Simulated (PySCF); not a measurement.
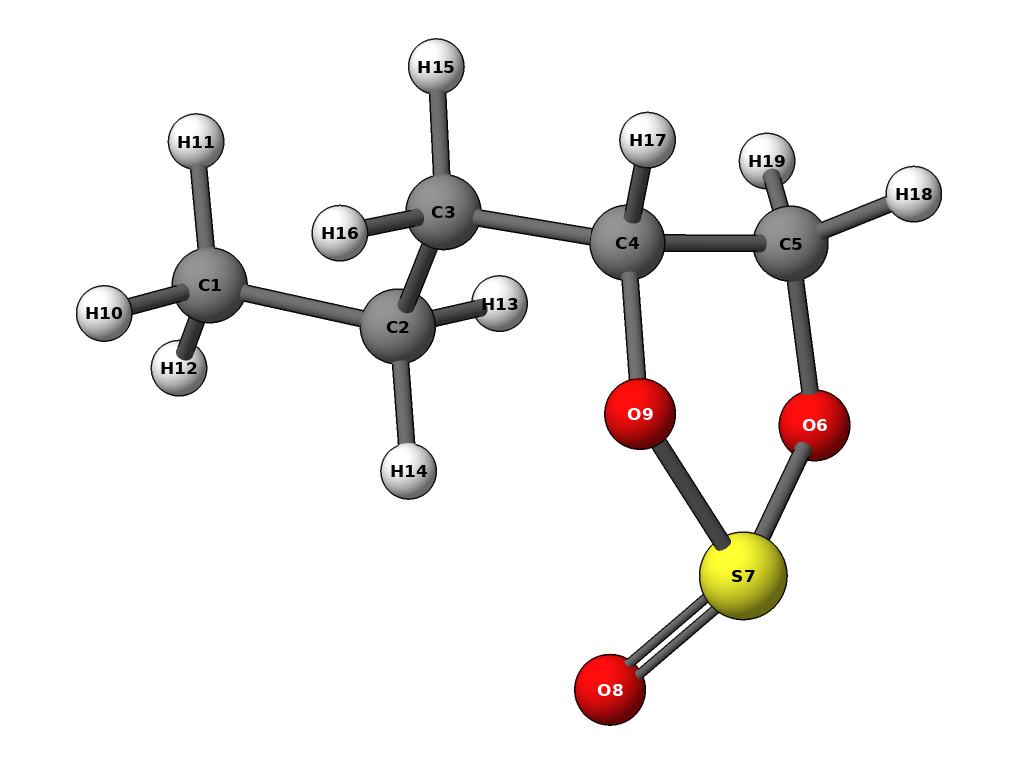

The questions are on isotropic NMR shieldings of the H atoms. Computed geometry: PBE0-D3(BJ)/def2-SVP optimisation. No frequency run is at hand to confirm it as a minimum. Method: GIAO PBE0/pcSseg-1 NMR shielding, non-relativistic, IEF-PCM tetrahydrofuran (PySCF 2.14.0).

Which H atom is the most shielded (lowest chemical shift)?

H11 (30.39 ppm).

Which H atom is the least shielded (highest chemical shift)?

H17 (26.42 ppm).

How wide is the range of H shifts?

3.97 ppm.

Give the isotropic NMR shieldings of the H atoms atom by atom.

```json
{"atom": "H10", "σ (ppm)": "30.37"}
{"atom": "H11", "σ (ppm)": "30.39"}
{"atom": "H12", "σ (ppm)": "29.95"}
{"atom": "H13", "σ (ppm)": "30.12"}
{"atom": "H14", "σ (ppm)": "29.21"}
{"atom": "H15", "σ (ppm)": "29.85"}
{"atom": "H16", "σ (ppm)": "29.55"}
{"atom": "H17", "σ (ppm)": "26.42"}
{"atom": "H18", "σ (ppm)": "27.03"}
{"atom": "H19", "σ (ppm)": "26.70"}
```

The PBE0/pcSseg-1 NMR shielding run behind this (19 atoms in its input) took 54 s of wall time on one thread (processor not recorded).
